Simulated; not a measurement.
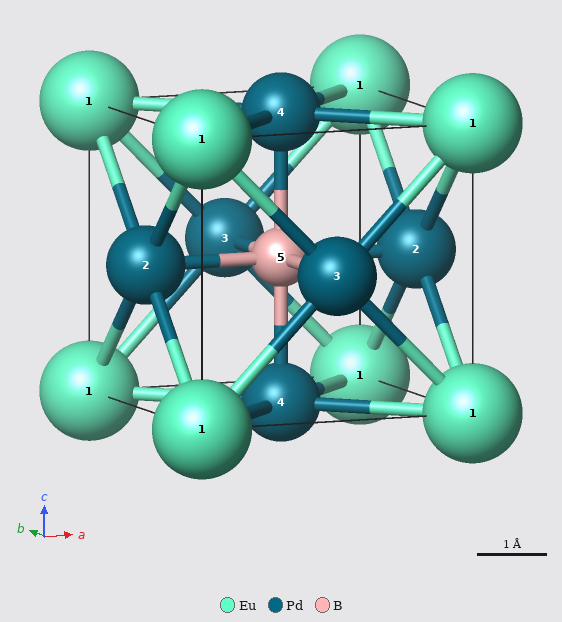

**Figure 1.** The structure as given in the input (ball-and-stick view of the cell of the calculation, seen slightly off an axis; atoms are numbered from 1 in the order of the input). An atom can appear more than once, as a periodic image.

**EuPd₃B: geometry relaxation (part 1 of 2)**

EuPd₃B (Pm-3m, 5 atoms in the cell), computed with DFT PBEsol, scalar-relativistic, plane waves, PAW, spin-polarised.

The structure was built on a prototype by a generator; it need not be a known phase. Figures and captions count atoms from 1; the log counts them from 0 in places.

## The program's output
```
Eu: projections on atomic orbitals take those of the free atom [Kr 4d10] 4f7 5s2 5p6 5d0 6s2, of charge +0.00 (hamiltonian.pseudopotentials.projection_atoms); the dataset's partial waves leave at most 1.0e-3 of an orbital's norm unspanned inside its sphere
Engine: dft, x86_64-unknown-linux-gnu
Pseudopotentials: kind: paw
Pseudopotential: Eu, paw, valence charge 17, recommended cutoff 420 eV (normal), Eu.paw
Pseudopotential: Pd, paw, valence charge 18, recommended cutoff 420 eV (normal), Pd.paw
Pseudopotential: B, paw, valence charge 3, recommended cutoff 420 eV (normal), B.paw
Functional definition: PBEsol
  exchange = pbesol_x
  correlation = pbesol_c
Crystal: 5 atoms, lattice volume = 79.380 Å³
Basis set: ecut = 420 eV, 1551 PW (Γ), exchange–correlation on 60×60×60 points (8 copies of the dense FFT grid, shifted against one another)
Bands: 49, of which v1, the nominal top of the filled ones, is band 37 counted from 1 (36 counted from 0)
Symmetry: 48 space group operations
Space group: Pm-3m (ITA 221), of the structure as read, at distance tolerance 4.3e-5 Å
Magnetic group: BNS 221.92 (UNI 1594), of the structure as read, at distance tolerance 4.3e-5 Å
k-points: 35 of 512
Non-local potential: Eu, projectors of the file, l = 0: 3, l = 1: 2, l = 2: 2, l = 3: 3
Non-local potential: Pd, projectors of the file, l = 0: 2, l = 1: 2, l = 2: 2, l = 3: 1
Non-local potential: B, projectors of the file, l = 0: 2, l = 1: 2, l = 2: 1
PAW form: soft (Blöchl's): semilocal exchange-correlation on the pseudo side does not see the compensation charge
PAW frozen core: Eu, regenerated for the run's functional, and the local potential with it (the file was generated under x = pbe(κ = 0.804, μ = 0.2195149727645171), c = pbe(β = 0.06672455060314922))
PAW frozen core: Pd, regenerated for the run's functional, and the local potential with it (the file was generated under x = pbe(κ = 0.804, μ = 0.2195149727645171), c = pbe(β = 0.06672455060314922))
PAW frozen core: B, regenerated for the run's functional, and the local potential with it (the file was generated under x = pbe(κ = 0.804, μ = 0.2195149727645171), c = pbe(β = 0.06672455060314922))
PAW one-centre angular grid: Eu, 590 points (default); XC on 64 Gauss nodes
PAW one-centre angular grid: Pd, 590 points (default); XC on 64 Gauss nodes
PAW one-centre angular grid: B, 110 points (default); XC on 64 Gauss nodes
Initial density: superposition of atomic densities (chi_scale 0.1, normalization cell)
Starting moments: Σ|m| = 7.26 μB on 1 of 5 sites
Initial wavefunctions: pseudopotential atomic-orbital guess
Functional: x = pbesol(κ = 0.804, μ = 0.12345679012345678), c = pbesol(β = 0.046)
SCF iter   1: F=—  HF=-29551.650170 eV  |F-HF|=—  |Δ(HF+E_count)|=         —  Δρ=2.83e-1 (↑2.83e-1 ↓2.77e-1)  dr2=3.24e2  dr2_m=3.44e0  M=4.069 μB ∫|m|=4.334 μB  β_m=0.30  ethr=3.10e-3  ⟨swp⟩=6.2  Hψ=11230  notcnv=0  defer=3
preconditioner: auto → Kerker (q_TF=auto, 2.697 Å⁻¹)  [metal: Δε(μ)=0.001 eV  Ē_g=7.702 eV  σ=0.050 eV  W_gap=0.01  n_scr=26 (ndim 8)  ℏωp=28.9 eV  f_vac=0.000  D(μ)=36.42/eV (n_scr^D=1020)]
spin=Collinear: Kerker preconditioning applied to the charge; magnetization (m = ρ↑ − ρ↓) channel mixes plain (no charge-response kernel on spin).
SCF iter   2: F=—  HF=-29591.832929 eV  |F-HF|=—  |Δ(HF+E_count)|=    4.02e1  Δρ=5.52e-1 (↑5.52e-1 ↓2.29e-1)  dr2=4.77e2  dr2_m=2.19e1  M=0.988 μB ∫|m|=1.028 μB  β_m=0.30  ethr=3.10e-3  ⟨swp⟩=7.0  Hψ=10377  notcnv=0  defer=317
SCF iter   3: F=—  HF=-29537.691803 eV  |F-HF|=—  |Δ(HF+E_count)|=    5.41e1  Δρ=2.19e-1 (↑1.02e-1 ↓2.19e-1)  dr2=1.28e1  dr2_m=1.82e1  M=5.643 μB ∫|m|=5.809 μB  β_m=1.00  ethr=3.10e-3  ⟨swp⟩=4.3  Hψ=7589  notcnv=0  defer=268
SCF iter   4: F=—  HF=-29534.226369 eV  |F-HF|=—  |Δ(HF+E_count)|=    3.47e0  Δρ=1.36e-1 (↑1.36e-1 ↓4.27e-2)  dr2=9.71e0  dr2_m=5.44e0  M=6.848 μB ∫|m|=6.997 μB  β_m=1.00  ethr=3.10e-3  ⟨swp⟩=4.0  Hψ=7544  notcnv=0  defer=246
SCF iter   5: F=—  HF=-29533.665919 eV  |F-HF|=—  |Δ(HF+E_count)|=   5.60e-1  Δρ=3.06e-2 (↑3.06e-2 ↓2.24e-2)  dr2=1.81e-1  dr2_m=4.52e-1  M=6.807 μB ∫|m|=6.897 μB  β_m=1.00  ethr=3.10e-3  ⟨swp⟩=3.7  Hψ=6763  notcnv=0  defer=195
SCF iter   6: F=—  HF=-29535.655411 eV  |F-HF|=—  |Δ(HF+E_count)|=    1.99e0  Δρ=1.26e-1 (↑1.26e-1 ↓1.50e-2)  dr2=1.45e1  dr2_m=2.90e0  M=5.603 μB ∫|m|=5.762 μB  β_m=0.30  ethr=2.44e-4  ⟨swp⟩=3.6  Hψ=6963  notcnv=0  defer=184
SCF iter   7: F=—  HF=-29538.061600 eV  |F-HF|=—  |Δ(HF+E_count)|=    2.41e0  Δρ=5.69e-2 (↑5.69e-2 ↓1.06e-2)  dr2=1.99e0  dr2_m=7.88e-1  M=7.150 μB ∫|m|=7.183 μB  β_m=1.00  ethr=2.44e-4  ⟨swp⟩=3.6  Hψ=6788  notcnv=0  defer=184
SCF iter   8: F=—  HF=-29538.707339 eV  |F-HF|=—  |Δ(HF+E_count)|=   6.46e-1  Δρ=3.58e-2 (↑3.58e-2 ↓6.14e-3)  dr2=1.38e0  dr2_m=1.96e-1  M=7.130 μB ∫|m|=7.167 μB  β_m=1.00  ethr=2.44e-4  ⟨swp⟩=3.1  Hψ=6507  notcnv=0  defer=186
SCF iter   9: F=—  HF=-29539.300441 eV  |F-HF|=—  |Δ(HF+E_count)|=   5.93e-1  Δρ=2.38e-2 (↑2.38e-2 ↓4.98e-3)  dr2=6.82e-1  dr2_m=8.02e-2  M=7.010 μB ∫|m|=7.070 μB  β_m=0.30  ethr=2.44e-4  ⟨swp⟩=3.1  Hψ=6109  notcnv=0  defer=190
Mixer restart at iter 9: flushing history
spin-set hold released at iteration 9 (site moments contracting): the magnetisation degrees of freedom join the quasi-Newton model from the next iteration; the mixer history was flushed
SCF iter  10: F=—  HF=-29539.628650 eV  |F-HF|=—  |Δ(HF+E_count)|=   3.28e-1  Δρ=9.40e-2 (↑9.40e-2 ↓1.24e-2)  dr2=7.44e0  dr2_m=1.72e0  M=5.880 μB ∫|m|=6.067 μB  β_m=0.15  ethr=2.44e-4  ⟨swp⟩=3.5  Hψ=6435  notcnv=0  defer=195  recentre
SCF iter  11: F=—  HF=-29539.467459 eV  |F-HF|=—  |Δ(HF+E_count)|=   1.61e-1  Δρ=2.72e-2 (↑2.72e-2 ↓4.79e-3)  dr2=8.39e-1  dr2_m=1.09e-1  M=7.035 μB ∫|m|=7.090 μB  β_m=0.04  ethr=2.44e-4  ⟨swp⟩=3.4  Hψ=6414  notcnv=0  defer=203
SCF iter  12: F=—  HF=-29539.470893 eV  |F-HF|=—  |Δ(HF+E_count)|=   3.43e-3  Δρ=1.45e-2 (↑1.45e-2 ↓3.79e-3)  dr2=2.85e-1  dr2_m=2.71e-2  M=6.900 μB ∫|m|=6.992 μB  β_m=0.08  ethr=2.44e-4  ⟨swp⟩=2.3  Hψ=4581  notcnv=0  defer=205
SCF iter  13: F=—  HF=-29539.619491 eV  |F-HF|=—  |Δ(HF+E_count)|=   1.49e-1  Δρ=2.02e-2 (↑2.02e-2 ↓3.26e-3)  dr2=4.70e-1  dr2_m=5.90e-2  M=6.940 μB ∫|m|=7.029 μB  β_m=0.13  ethr=2.44e-4  ⟨swp⟩=2.0  Hψ=3759  notcnv=0  defer=205
SCF iter  14: F=—  HF=-29539.667325 eV  |F-HF|=—  |Δ(HF+E_count)|=   4.78e-2  Δρ=5.15e-3 (↑5.15e-3 ↓1.70e-3)  dr2=4.43e-2  dr2_m=2.94e-3  M=6.760 μB ∫|m|=6.914 μB  β_m=0.18  ethr=2.44e-4  ⟨swp⟩=2.9  Hψ=5081  notcnv=0  defer=205
SCF iter  15: F=—  HF=-29539.666299 eV  |F-HF|=—  |Δ(HF+E_count)|=   1.03e-3  Δρ=1.73e-3 (↑1.73e-3 ↓1.59e-3)  dr2=9.24e-3  dr2_m=6.47e-4  M=6.717 μB ∫|m|=6.884 μB  β_m=0.35  ethr=5.98e-5  ⟨swp⟩=1.6  Hψ=3883  notcnv=0  defer=201
SCF iter  16: F=—  HF=-29539.668614 eV  |F-HF|=—  |Δ(HF+E_count)|=   2.32e-3  Δρ=6.26e-3 (↑6.26e-3 ↓6.80e-4)  dr2=3.60e-2  dr2_m=6.53e-3  M=6.599 μB ∫|m|=6.813 μB  β_m=0.68  ethr=1.25e-5  ⟨swp⟩=2.6  Hψ=5270  notcnv=0  defer=201  recentre
SCF iter  17: F=—  HF=-29539.667533 eV  |F-HF|=—  |Δ(HF+E_count)|=   1.08e-3  Δρ=2.12e-3 (↑2.12e-3 ↓5.85e-4)  dr2=3.70e-3  dr2_m=9.61e-4  M=6.642 μB ∫|m|=6.849 μB  β_m=0.61  ethr=1.25e-5  ⟨swp⟩=1.1  Hψ=3245  notcnv=0  defer=201
SCF iter  18: F=—  HF=-29539.667425 eV  |F-HF|=—  |Δ(HF+E_count)|=   1.08e-4  Δρ=3.10e-4 (↑3.10e-4 ↓1.26e-4)  dr2=3.31e-5  dr2_m=3.11e-5  M=6.653 μB ∫|m|=6.864 μB  β_m=0.49  ethr=5.01e-6  ⟨swp⟩=1.0  Hψ=3228  notcnv=0  defer=201
SCF iter  19: F=—  HF=-29539.667475 eV  |F-HF|=—  |Δ(HF+E_count)|=   4.98e-5  Δρ=4.30e-4 (↑4.30e-4 ↓4.53e-5)  dr2=1.87e-4  dr2_m=3.08e-5  M=6.657 μB ∫|m|=6.871 μB  β_m=0.49  ethr=4.47e-8  ⟨swp⟩=2.0  Hψ=4741  notcnv=0  defer=202
SCF iter  20: F=—  HF=-29539.667472 eV  |F-HF|=—  |Δ(HF+E_count)|=   3.16e-6  Δρ=4.02e-5 (↑4.02e-5 ↓2.92e-5)  dr2=6.46e-7  dr2_m=7.41e-7  M=6.652 μB ∫|m|=6.868 μB  β_m=0.64  ethr=4.47e-8  ⟨swp⟩=1.2  Hψ=3246  notcnv=0  defer=202
SCF iter  21: F=—  HF=-29539.667472 eV  |F-HF|=—  |Δ(HF+E_count)|=   3.80e-7  Δρ=1.44e-5 (↑1.44e-5 ↓1.05e-5)  dr2=1.18e-7  dr2_m=9.55e-8  M=6.651 μB ∫|m|=6.869 μB  β_m=0.73  ethr=8.73e-10  ⟨swp⟩=2.1  Hψ=5247  notcnv=0  defer=202
SCF iter  22: F=-29539.667472 eV  HF=-29539.667472 eV  |F-HF|=5.03e-9  |Δ(HF+E_count)|=   5.25e-8  Δρ=3.41e-6 (↑3.41e-6 ↓2.18e-6)  dr2=8.95e-9  dr2_m=3.32e-9  M=6.650 μB ∫|m|=6.869 μB  ethr=1.35e-10  ⟨swp⟩=15.3  Hψ=23553  notcnv=0
SCF 1 converged in 22 iterations: F = -29539.667472 eV  dr2 = 8.95e-9
  greatest PAW one-centre occupation: 1.001 electrons in one spin orbital (limit 2), on the Eu atom at site 0 (counted from 0), in its partial waves of l = 0
relax step   1: F+E_penalty+E_count = -29539.66747220 eV  Δ(F+E_penalty+E_count) = +0.000e0 eV  max|allowed force component| = 2.939e-28 eV/Å  Δτ_max = 0.0000 Å  P = -0.283 GPa  Ω = 79.380 Å³  (22 SCF iters, dr2 threshold 1.00e-7 eV, accepted)
Crystal: 5 atoms, lattice volume = 79.162 Å³
Initial density: handed on by an earlier stage of this run
Starting moments: Σ|m| = 7.26 μB on 1 of 5 sites; this step starts from the density that it was given
Initial wavefunctions: those handed on with the density
iter 1 solved again at ethr=5.78e-6 eV; its pass at ethr=3.10e-3 eV (dr2=4.28e-3 eV) is discarded
SCF iter   1: F=—  HF=-29539.667906 eV  |F-HF|=—  |Δ(HF+E_count)|=         —  Δρ=2.13e-3 (↑2.13e-3 ↓5.47e-4)  dr2=4.52e-3  dr2_m=9.85e-4  M=6.669 μB ∫|m|=6.886 μB  β_m=0.30  ethr=5.78e-6  ⟨swp⟩=1.3  Hψ=11343  notcnv=0
preconditioner: auto → Kerker (q_TF=auto, 2.698 Å⁻¹)  [metal: Δε(μ)=0.011 eV  Ē_g=9.010 eV  σ=0.050 eV  W_gap=0.13  n_scr=26 (ndim 8)  ℏωp=28.9 eV  f_vac=0.000  D(μ)=6.78/eV (n_scr^D=80)]
spin=Collinear: Kerker preconditioning applied to the charge; magnetization (m = ρ↑ − ρ↓) channel mixes plain (no charge-response kernel on spin).
SCF iter   2: F=—  HF=-29539.669028 eV  |F-HF|=—  |Δ(HF+E_count)|=   1.12e-3  Δρ=6.67e-3 (↑6.67e-3 ↓7.47e-4)  dr2=3.96e-2  dr2_m=7.72e-3  M=6.591 μB ∫|m|=6.811 μB  β_m=0.17  ethr=5.78e-6  ⟨swp⟩=2.0  Hψ=4047  notcnv=0  recentre
SCF iter   3: F=—  HF=-29539.667740 eV  |F-HF|=—  |Δ(HF+E_count)|=   1.29e-3  Δρ=5.97e-4 (↑5.97e-4 ↓3.19e-4)  dr2=4.51e-4  dr2_m=1.09e-4  M=6.655 μB ∫|m|=6.873 μB  β_m=0.18  ethr=5.78e-6  ⟨swp⟩=2.0  Hψ=4027  notcnv=0
SCF iter   4: F=—  HF=-29539.667709 eV  |F-HF|=—  |Δ(HF+E_count)|=   3.08e-5  Δρ=1.68e-4 (↑1.46e-4 ↓1.68e-4)  dr2=3.51e-5  dr2_m=6.69e-6  M=6.650 μB ∫|m|=6.868 μB  β_m=0.48  ethr=6.09e-7  ⟨swp⟩=1.0  Hψ=3431  notcnv=0
SCF iter   5: F=—  HF=-29539.667715 eV  |F-HF|=—  |Δ(HF+E_count)|=   5.87e-6  Δρ=4.34e-5 (↑3.31e-5 ↓4.34e-5)  dr2=3.50e-6  dr2_m=6.11e-7  M=6.651 μB ∫|m|=6.868 μB  β_m=0.57  ethr=4.75e-8  ⟨swp⟩=2.2  Hψ=5258  notcnv=0
SCF iter   6: F=—  HF=-29539.667715 eV  |F-HF|=—  |Δ(HF+E_count)|=   4.17e-8  Δρ=6.00e-5 (↑6.00e-5 ↓1.15e-5)  dr2=2.81e-6  dr2_m=5.94e-7  M=6.650 μB ∫|m|=6.867 μB  β_m=0.57  ethr=4.72e-9  ⟨swp⟩=2.1  Hψ=4975  notcnv=0
SCF iter   7: F=—  HF=-29539.667715 eV  |F-HF|=—  |Δ(HF+E_count)|=   1.13e-7  Δρ=3.71e-5 (↑3.71e-5 ↓5.45e-6)  dr2=1.37e-6  dr2_m=2.54e-7  M=6.650 μB ∫|m|=6.868 μB  β_m=0.79  ethr=3.80e-9  ⟨swp⟩=1.0  Hψ=3430  notcnv=0
SCF iter   8: F=—  HF=-29539.667715 eV  |F-HF|=—  |Δ(HF+E_count)|=   1.44e-8  Δρ=2.51e-5 (↑2.51e-5 ↓3.18e-6)  dr2=6.27e-7  dr2_m=1.15e-7  M=6.650 μB ∫|m|=6.868 μB  β_m=0.41  ethr=1.85e-9  ⟨swp⟩=1.0  Hψ=3430  notcnv=0
SCF iter   9: F=-29539.667715 eV  HF=-29539.667715 eV  |F-HF|=1.72e-8  |Δ(HF+E_count)|=   2.07e-8  Δρ=3.66e-6 (↑3.66e-6 ↓5.48e-7)  dr2=1.63e-8  dr2_m=2.24e-9  M=6.650 μB ∫|m|=6.868 μB  ethr=2.70e-10  ⟨swp⟩=6.5  Hψ=20133  notcnv=0
SCF 2 converged in 9 iterations: F = -29539.667715 eV  dr2 = 1.63e-8
relax step   2: F+E_penalty+E_count = -29539.66771467 eV  Δ(F+E_penalty+E_count) = -2.425e-4 eV  max|allowed force component| = 2.394e-29 eV/Å  Δτ_max = 0.0000 Å  P = +0.101 GPa  Ω = 79.162 Å³  energy of the carried Pulay correction = +1.185e-4 eV  (9 SCF iters, dr2 threshold 2.00e-7 eV, accepted)
Crystal: 5 atoms, lattice volume = 79.220 Å³
iter 1 solved again at ethr=4.22e-7 eV; its pass at ethr=3.10e-3 eV (dr2=3.12e-4 eV) is discarded
SCF iter   1: F=—  HF=-29539.667714 eV  |F-HF|=—  |Δ(HF+E_count)|=         —  Δρ=5.77e-4 (↑5.77e-4 ↓1.45e-4)  dr2=3.30e-4  dr2_m=7.21e-5  M=6.645 μB ∫|m|=6.863 μB  β_m=0.30  ethr=4.22e-7  ⟨swp⟩=1.0  Hψ=10968  notcnv=0
preconditioner: auto → Kerker (q_TF=auto, 2.697 Å⁻¹)  [metal: Δε(μ)=0.013 eV  Ē_g=9.012 eV  σ=0.050 eV  W_gap=0.15  n_scr=26 (ndim 8)  ℏωp=28.9 eV  f_vac=0.000  D(μ)=6.95/eV (n_scr^D=80)]
spin=Collinear: Kerker preconditioning applied to the charge; magnetization (m = ρ↑ − ρ↓) channel mixes plain (no charge-response kernel on spin).
SCF iter   2: F=—  HF=-29539.667800 eV  |F-HF|=—  |Δ(HF+E_count)|=   8.59e-5  Δρ=1.66e-3 (↑1.66e-3 ↓1.91e-4)  dr2=2.44e-3  dr2_m=4.77e-4  M=6.665 μB ∫|m|=6.881 μB  β_m=0.19  ethr=4.22e-7  ⟨swp⟩=1.9  Hψ=3789  notcnv=0  recentre
SCF iter   3: F=—  HF=-29539.667707 eV  |F-HF|=—  |Δ(HF+E_count)|=   9.27e-5  Δρ=8.76e-5 (↑8.76e-5 ↓7.77e-5)  dr2=1.43e-5  dr2_m=3.15e-6  M=6.649 μB ∫|m|=6.867 μB  β_m=0.34  ethr=4.22e-7  ⟨swp⟩=1.5  Hψ=3684  notcnv=0
SCF iter   4: F=—  HF=-29539.667701 eV  |F-HF|=—  |Δ(HF+E_count)|=   5.84e-6  Δρ=4.16e-5 (↑4.16e-5 ↓2.75e-5)  dr2=1.33e-6  dr2_m=6.00e-7  M=6.650 μB ∫|m|=6.867 μB  β_m=0.60  ethr=1.94e-8  ⟨swp⟩=2.0  Hψ=4912  notcnv=0
SCF iter   5: F=—  HF=-29539.667702 eV  |F-HF|=—  |Δ(HF+E_count)|=   2.57e-7  Δρ=6.79e-5 (↑6.79e-5 ↓7.45e-6)  dr2=3.72e-6  dr2_m=7.67e-7  M=6.651 μB ∫|m|=6.868 μB  β_m=0.60  ethr=1.80e-9  ⟨swp⟩=2.6  Hψ=6213  notcnv=0
SCF iter   6: F=—  HF=-29539.667702 eV  |F-HF|=—  |Δ(HF+E_count)|=   1.33e-7  Δρ=2.07e-5 (↑2.07e-5 ↓2.87e-6)  dr2=3.63e-7  dr2_m=7.15e-8  M=6.650 μB ∫|m|=6.868 μB  β_m=0.77  ethr=1.80e-9  ⟨swp⟩=1.2  Hψ=3462  notcnv=0
SCF iter   7: F=—  HF=-29539.667702 eV  |F-HF|=—  |Δ(HF+E_count)|=   1.03e-8  Δρ=1.39e-5 (↑1.39e-5 ↓1.84e-6)  dr2=1.79e-7  dr2_m=3.55e-8  M=6.650 μB ∫|m|=6.868 μB  β_m=0.89  ethr=4.91e-10  ⟨swp⟩=1.0  Hψ=3430  notcnv=0
SCF iter   8: F=—  HF=-29539.667702 eV  |F-HF|=—  |Δ(HF+E_count)|=   1.99e-9  Δρ=9.73e-6 (↑9.73e-6 ↓1.16e-6)  dr2=8.76e-8  dr2_m=1.72e-8  M=6.650 μB ∫|m|=6.868 μB  β_m=0.48  ethr=2.42e-10  ⟨swp⟩=1.0  Hψ=3431  notcnv=0
SCF iter   9: F=-29539.667702 eV  HF=-29539.667702 eV  |F-HF|=1.39e-9  |Δ(HF+E_count)|=   3.01e-9  Δρ=1.04e-6 (↑1.04e-6 ↓2.07e-7)  dr2=1.32e-9  dr2_m=1.75e-10  M=6.650 μB ∫|m|=6.868 μB  ethr=3.48e-11  ⟨swp⟩=5.5  Hψ=17189  notcnv=0
SCF 3 converged in 9 iterations: F = -29539.667702 eV  dr2 = 1.32e-9
relax step   3: F+E_penalty+E_count = -29539.66770155 eV  Δ(F+E_penalty+E_count) = +1.312e-5 eV  max|allowed force component| = 2.560e-29 eV/Å  Δτ_max = 0.0000 Å  P = -0.000 GPa  Ω = 79.220 Å³  energy of the carried Pulay correction = +8.728e-5 eV  (9 SCF iters, dr2 threshold 2.57e-8 eV, accepted)
Initial wavefunctions: pseudopotential atomic-orbital guess (no wavefunctions were taken with the density)
iter 1 solved again at ethr=2.21e-7 eV; its pass at ethr=3.10e-3 eV (dr2=1.64e-4 eV) is discarded
SCF iter   1: F=—  HF=-29539.667609 eV  |F-HF|=—  |Δ(HF+E_count)|=         —  Δρ=2.31e-6 (↑2.31e-6 ↓2.21e-6)  dr2=3.89e-9  dr2_m=7.83e-10  M=6.650 μB ∫|m|=6.868 μB  β_m=0.30  ethr=2.21e-7  ⟨swp⟩=3.1  Hψ=22539  notcnv=0
eigensolver tolerance schedule: the retry pair's looser diagonalisation over-reported the residual by 42088.72 of it (diagonalisation noise at an unbounded share of the residual, at the tolerance the schedule requests for it); recorded, not acted on — ethr = c·dr2/N_el stays at c = 1.0e-1
preconditioner: auto → Kerker (q_TF=auto, 2.697 Å⁻¹)  [metal: Δε(μ)=0.015 eV  Ē_g=9.011 eV  σ=0.050 eV  W_gap=0.17  n_scr=26 (ndim 8)  ℏωp=28.9 eV  f_vac=0.000  D(μ)=6.91/eV (n_scr^D=80)]
spin=Collinear: Kerker preconditioning applied to the charge; magnetization (m = ρ↑ − ρ↓) channel mixes plain (no charge-response kernel on spin).
SCF iter   2: F=—  HF=-29539.667608 eV  |F-HF|=—  |Δ(HF+E_count)|=   1.22e-6  Δρ=1.77e-5 (↑1.77e-5 ↓2.41e-6)  dr2=2.74e-7  dr2_m=5.77e-8  M=6.650 μB ∫|m|=6.868 μB  β_m=0.30  ethr=5.26e-12  ⟨swp⟩=3.6  Hψ=8631  notcnv=0
SCF iter   3: F=—  HF=-29539.667608 eV  |F-HF|=—  |Δ(HF+E_count)|=   7.69e-9  Δρ=1.91e-6 (↑1.91e-6 ↓1.36e-6)  dr2=2.46e-9  dr2_m=5.31e-10  M=6.650 μB ∫|m|=6.868 μB  β_m=0.48  ethr=5.26e-12  ⟨swp⟩=2.0  Hψ=4664  notcnv=0
SCF iter   4: F=—  HF=-29539.667608 eV  |F-HF|=—  |Δ(HF+E_count)|=  6.26e-10  Δρ=3.73e-6 (↑3.73e-6 ↓3.61e-7)  dr2=9.60e-9  dr2_m=2.85e-9  M=6.650 μB ∫|m|=6.868 μB  β_m=0.48  ethr=3.33e-12  ⟨swp⟩=2.3  Hψ=4984  notcnv=0
SCF iter   5: F=—  HF=-29539.667608 eV  |F-HF|=—  |Δ(HF+E_count)|=  3.13e-10  Δρ=1.88e-6 (↑1.88e-6 ↓1.97e-7)  dr2=2.41e-9  dr2_m=7.34e-10  M=6.650 μB ∫|m|=6.868 μB  β_m=0.40  ethr=3.33e-12  ⟨swp⟩=1.5  Hψ=3671  notcnv=0
SCF iter   6: F=-29539.667608 eV  HF=-29539.667608 eV  |F-HF|=3.27e-11  |Δ(HF+E_count)|=  2.55e-11  Δρ=2.80e-7 (↑2.80e-7 ↓1.06e-7)  dr2=4.87e-11  dr2_m=1.53e-11  M=6.650 μB ∫|m|=6.868 μB  ethr=1.00e-12  ⟨swp⟩=5.4  Hψ=16242  notcnv=0
SCF 4 converged in 6 iterations: F = -29539.667608 eV  dr2 = 4.87e-11
relax step   4: F+E_penalty+E_count = -29539.66760816 eV  Δ(F+E_penalty+E_count) = +9.339e-5 eV  max|allowed force component| = 6.548e-30 eV/Å  Δτ_max = 0.0000 Å  P = -0.000 GPa  Ω = 79.220 Å³  stress off target by 4.74e-6 GPa  SCF on the basis re-selected at this cell (its energy is not comparable with the rows above)  (6 SCF iters)
```

Cost: the PBEsol cell relaxation behind this (5 atoms in its input) needed 7.8 s of wall time on 8 threads of Intel Xeon 6975P-C (Granite Rapids), with a peak memory of 0.7 GiB. Command: `dft run input.yaml --threads 8 --pin off --max-ram 14336MiB --backend cpu --events-out ev --progress --plain --runs-dir out`. The host was shared, so the time is rough. The program was a development build.
